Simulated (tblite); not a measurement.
**Molecular dynamics of C2H5NOS**

System: C2H5NOS.
Method: GFN2-xTB Langevin dynamics, gas phase (tblite 0.8.0).

It belongs to a series of runs on one base structure; here: H on C replaced by CONH2.

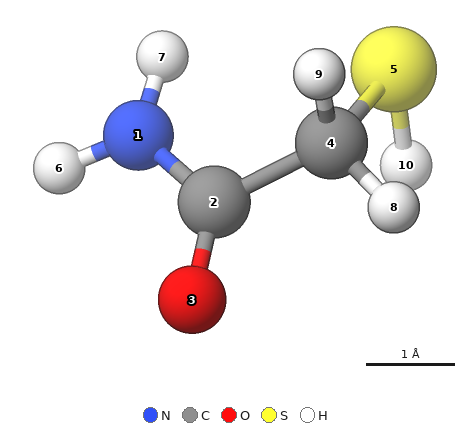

**Figure 1.** The input geometry (ball-and-stick view, seen at a tilt; atoms are numbered from 1 in the order of the input).

Summary:

| quantity | value |
| --- | --- |
| outcome | finished |
| mean temperature over the second half | 337 K |
| trajectory | 41 frames kept, 1000 fs |
| hardware | 1 CPU thread, shared host |
| wall time | 5.2 s |
| peak memory | 0.18 GiB |

Input:
```
{"job": {"kind": "md", "xc": "GFN2-xTB", "basis": "xTB", "temperature": 300, "steps": 2000, "every": 50}, "charge": 0, "multiplicity": 1}
N      1.450434     0.110995     0.080189
C      0.363328    -0.514673     0.571280
O      0.346087    -1.110804     1.621924
C     -0.862081    -0.440346    -0.331326
S     -1.166057     1.230261    -0.998749
H      2.299367     0.117524     0.619560
H      1.403098     0.647679    -0.769513
H     -1.742055    -0.780815     0.212695
H     -0.710764    -1.076952    -1.204222
H     -1.372475     1.821785     0.175634
```

The first line tells a small driver script what to run in tblite; the rest is the geometry in Å.

Command:
```bash
OMP_NUM_THREADS=1 python <driver script> task.json out
```

What the program printed:
```
t/fs     T/K      E/eV
    0.0   254.2   -464.24074
   25.0   183.6   -464.03398
   50.0   262.5   -464.04909
   75.0   243.0   -464.05194
  100.0   201.2   -464.04314
  125.0   178.5   -464.04295
  150.0   233.5   -464.11433
  175.0   190.6   -464.03278
  200.0   178.5   -463.99520
  225.0   214.3   -463.93976
  250.0   319.9   -463.94115
  275.0   317.1   -463.95550
  300.0   311.3   -463.90450
  325.0   273.7   -463.97160
  350.0   313.8   -464.00669
  375.0   235.1   -463.95796
  400.0   159.9   -463.98218
  425.0   239.6   -463.94294
  450.0   205.5   -463.77139
  475.0   340.5   -463.84752
  500.0   342.8   -463.87604
  525.0   289.6   -463.70882
  550.0   233.7   -463.71656
  575.0   304.5   -463.80906
  600.0   420.4   -463.78281
  625.0   257.3   -463.56614
  650.0   338.8   -463.82279
  675.0   302.6   -463.66590
  700.0   459.8   -463.87874
  725.0   372.3   -463.84617
  750.0   341.0   -463.74038
  775.0   335.4   -463.77975
  800.0   263.0   -463.83409
  825.0   342.2   -463.98373
  850.0   424.6   -464.02924
  875.0   319.1   -463.81181
  900.0   364.7   -463.90100
  925.0   422.7   -464.00020
  950.0   325.5   -463.91635
  975.0   308.0   -464.03891
 1000.0   309.9   -463.93088
```

Trajectory as extended XYZ (Å, eV, eV/Å), 10 of the 41 frames kept, from step=0 to step=40:
```
10
Properties=species:S:1:pos:R:3:forces:R:3 step=0 time_fs=0.0 energy=-464.24074 temperature=254.2
N     1.4504    0.1110    0.0802   -0.0003  -0.0001  -0.0003
C     0.3633   -0.5147    0.5713    0.0020   0.0003   0.0020
O     0.3461   -1.1108    1.6219   -0.0001   0.0024  -0.0046
C    -0.8621   -0.4403   -0.3313    0.0013  -0.0007   0.0004
S    -1.1661    1.2303   -0.9987    0.0004   0.0005  -0.0017
H     2.2994    0.1175    0.6196   -0.0027  -0.0004  -0.0022
H     1.4031    0.6477   -0.7695    0.0001  -0.0015   0.0038
H    -1.7421   -0.7808    0.2127   -0.0006   0.0006   0.0001
H    -0.7108   -1.0770   -1.2042    0.0003  -0.0001   0.0014
H    -1.3725    1.8218    0.1756   -0.0004  -0.0011   0.0012
10
Properties=species:S:1:pos:R:3:forces:R:3 step=4 time_fs=100.0 energy=-464.04314 temperature=201.2
N     1.3679   -0.0578   -0.0156   -0.0049  -0.7391  -0.3703
C     0.1884   -0.5871    0.4510    0.5874   0.7923  -0.6716
O     0.0299   -0.9534    1.5820   -0.1869  -0.1691   0.3213
C    -0.8922   -0.4704   -0.5843   -1.9161  -0.1134   0.4777
S    -1.3452    1.2883   -0.9556    0.2947  -0.2847  -0.3557
H     2.1562   -0.2225    0.5854    0.2711   0.1090   0.1359
H     1.5627   -0.1802   -1.0094   -0.0952   0.3343   0.4581
H    -1.8530   -0.8968   -0.1744    0.9286   0.0611  -0.4170
H    -0.6601   -0.9094   -1.5488    0.0907  -0.0952   0.0395
H    -1.0921    1.7692    0.2390    0.0305   0.1047   0.3821
10
Properties=species:S:1:pos:R:3:forces:R:3 step=9 time_fs=225.0 energy=-463.93976 temperature=214.3
N     1.4354   -0.2512    0.1428    1.1720   0.8131   1.0238
C     0.1519   -0.5248    0.5300    1.0371   0.6234   0.9524
O    -0.1689   -0.7829    1.6658    0.2364   0.0052   0.0668
C    -0.7973   -0.4737   -0.5904   -0.4076   0.4456  -0.4252
S    -1.0809    1.3058   -1.0996    0.3049  -0.9116  -0.2454
H     2.1112    0.1264    0.8315   -0.7878  -0.8208  -0.1383
H     1.7020    0.1496   -0.7417   -0.6489  -0.1797  -0.3675
H    -1.7204   -0.9283   -0.3026   -0.7644  -0.0633   0.0617
H    -0.3330   -1.0653   -1.3467    0.0086   0.0270  -1.1900
H    -1.9120    1.5715   -0.1161   -0.1503   0.0611   0.2617
10
Properties=species:S:1:pos:R:3:forces:R:3 step=13 time_fs=325.0 energy=-463.97160 temperature=273.7
N     1.6103   -0.2449    0.3241   -1.5094   0.0901  -0.6861
C     0.3118   -0.4891    0.6855    0.2925  -0.7801   1.0534
O    -0.0331   -0.7163    1.8267    0.1807   0.2039  -0.4636
C    -0.6368   -0.5319   -0.4938    0.0152   0.7925   0.0031
S    -0.9929    1.2406   -0.9606    0.1297  -0.3599  -0.3152
H     2.4196   -0.3987    0.8625    0.4241  -0.0722   0.9035
H     1.7501   -0.0336   -0.6378    0.2996   0.1068  -0.5544
H    -1.6202   -0.9738   -0.3268    0.2944  -0.0585   0.4063
H    -0.1327   -1.0583   -1.2958   -0.1094   0.1634  -0.4405
H    -0.4069    1.8278    0.0780   -0.0174  -0.0859   0.0933
10
Properties=species:S:1:pos:R:3:forces:R:3 step=18 time_fs=450.0 energy=-463.77139 temperature=205.5
N     1.4974   -0.6413    0.2103   -0.1692   0.1265  -1.3605
C     0.2447   -0.5459    0.7614    2.4873  -0.7758   1.8585
O     0.1457   -0.5103    1.9679   -0.3845   0.3605   0.1875
C    -0.8207   -0.6731   -0.1850   -2.1675  -0.9499  -2.1662
S    -0.9341    1.0239   -0.9601   -0.6529  -0.0670   0.1780
H     2.3031   -0.4843    0.7718    0.2451   0.0940   0.5898
H     1.7078   -0.6109   -0.7966   -0.5506   0.0193   0.7644
H    -1.8432   -0.9214    0.1774    0.8032   0.2940   0.2166
H    -0.5555   -1.5321   -0.8974   -0.3473   1.5593   0.2780
H    -1.8204    1.6179   -0.0692    0.7365  -0.6609  -0.5460
10
Properties=species:S:1:pos:R:3:forces:R:3 step=22 time_fs=550.0 energy=-463.71656 temperature=233.7
N     1.6729   -0.5978    0.4070   -1.3805   0.2841  -0.3158
C     0.3948   -0.5975    0.9447    1.8442  -0.1231   0.9286
O     0.2317   -0.6547    2.1509   -0.3456   0.2357  -1.2142
C    -0.6603   -0.7024   -0.1099   -1.7068  -0.1142   1.1197
S    -1.1638    0.7168   -1.1240    2.2476   1.4103   0.4800
H     2.4541   -0.3380    0.9747    0.1601  -0.0508   0.1710
H     1.7090   -0.4358   -0.5881    0.3724   0.0009   0.0690
H    -1.5812   -0.9728    0.4232   -0.0766   0.0122   0.0462
H    -0.4845   -1.4935   -0.7851    0.6398  -0.9638  -0.7627
H     0.1059    1.4220   -0.8759   -1.7548  -0.6911  -0.5217
10
Properties=species:S:1:pos:R:3:forces:R:3 step=27 time_fs=675.0 energy=-463.66590 temperature=302.6
N     1.5082   -0.8355    0.2444   -1.3781   0.0729   1.2964
C     0.3801   -0.7672    1.0386    0.0114   0.0763   1.3837
O     0.3907   -0.7206    2.2864    0.0698  -0.1367  -3.3884
C    -0.9634   -0.7053    0.2228    0.9803  -0.1208   0.0717
S    -0.9765    0.8571   -0.7845   -0.0342  -0.4201  -0.8631
H     2.4019   -0.6677    0.6786   -0.0658  -0.1268  -0.1798
H     1.3882   -0.8749   -0.7486    0.2308   0.1252  -0.0932
H    -1.7797   -0.8304    0.9488    0.1238   0.5014  -0.5023
H    -1.0689   -1.3862   -0.6255    0.2513  -0.5779   0.7549
H    -0.8147    0.2619   -2.0900   -0.1894   0.6065   1.5201
10
Properties=species:S:1:pos:R:3:forces:R:3 step=31 time_fs=775.0 energy=-463.77975 temperature=335.4
N     1.3159   -0.5802    0.2624    1.8126  -0.0488   1.0147
C     0.2839   -0.5906    1.1351   -1.5493   1.1357  -3.2891
O     0.2572   -0.6257    2.3096    0.7534  -0.4670   2.0867
C    -1.0475   -0.4106    0.3110   -0.7659  -0.5396   2.6731
S    -1.0153    1.1308   -0.5728   -0.1485   0.6073  -0.7928
H     2.2679   -0.5228    0.6746   -0.9015  -0.1459  -0.4201
H     1.2704   -0.2663   -0.6989   -0.3615  -0.1615   0.3647
H    -1.9082   -0.2636    1.0598    1.2103  -0.6075  -0.8271
H    -1.2018   -1.3284   -0.2359   -0.1932   0.0489  -0.6218
H    -2.3218    1.3465   -0.4173    0.1437   0.1783  -0.1884
10
Properties=species:S:1:pos:R:3:forces:R:3 step=36 time_fs=900.0 energy=-463.90100 temperature=364.7
N     1.1016   -0.2661    0.2191    0.2071  -0.1296  -0.0070
C    -0.0708   -0.3351    0.8804   -1.1555  -0.4750  -0.6722
O    -0.2500   -0.5297    2.0561    0.3716   0.4494  -0.0324
C    -1.2249   -0.2033   -0.1169   -1.9477  -0.1134   0.9191
S    -1.7430    1.5341   -0.4689    0.5720  -0.2150   0.0016
H     1.9313   -0.3532    0.7752    0.3598  -0.1392  -0.0006
H     1.1119   -0.5928   -0.7403    0.2226   0.3919   0.3047
H    -2.1888   -0.6404    0.2559    0.8890   0.0772   0.2622
H    -1.0666   -0.6968   -1.0407    0.5398  -0.2573  -0.9616
H    -1.1543    1.9413    0.6374   -0.0588   0.4110   0.1861
10
Properties=species:S:1:pos:R:3:forces:R:3 step=40 time_fs=1000.0 energy=-463.93088 temperature=309.9
N     0.9992   -0.0821    0.3211    0.3071  -0.0149   0.4904
C    -0.2721   -0.0483    0.7880    1.2630   0.1276   1.8933
O    -0.5195    0.0449    1.9740    0.0240  -0.1511  -0.0949
C    -1.3049   -0.0615   -0.2661    0.0527   0.4414   0.4775
S    -2.2549    1.4760    0.0370   -0.2920   0.1633  -0.8369
H     1.8569   -0.0403    0.8615   -0.6287   0.0062   0.2965
H     1.1462   -0.1679   -0.6468    0.2434  -0.0830  -1.1193
H    -1.9053   -0.9424   -0.1405   -0.5256  -0.2774  -0.3162
H    -0.7425    0.0015   -1.1731   -0.5838   0.0539  -1.0125
H    -2.4661    1.3288    1.3306    0.1399  -0.2659   0.2220
```

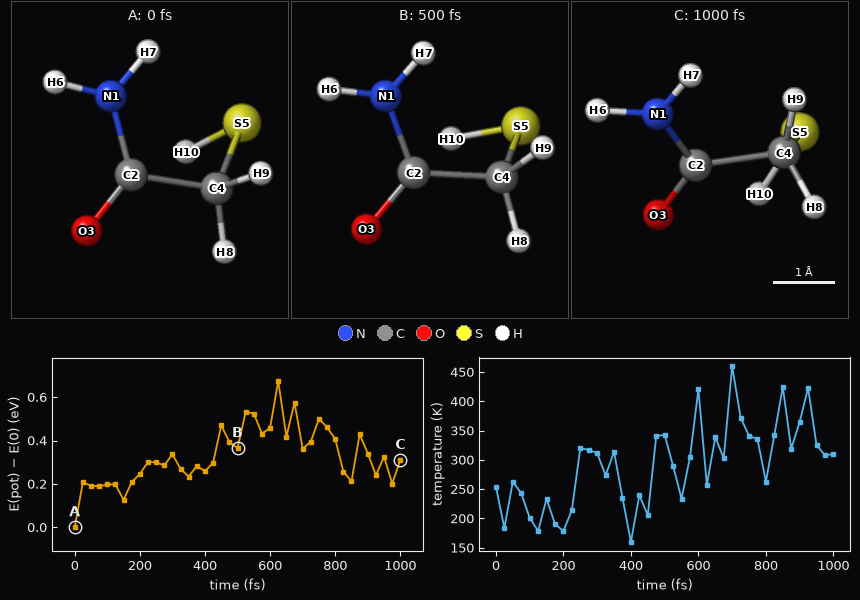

**Figure 2.** Frames of the molecular dynamics (ball-and-stick, seen at a tilt) above the curves, on which the letters mark them. The trajectory kept here has 41 frames over 1000 fs. The temperature starts at 254 K, ranges from 160 to 460 K and averages 337 K over the second half. The potential energy ends 0.310 eV above its first value. After an unweighted best fit of the last frame on the first, the root-mean-square displacement is 0.79 Å, and O3 has moved furthest (1.39 Å).

Hardware used: one thread of Intel Xeon 6975P-C. The machine was shared with other jobs.
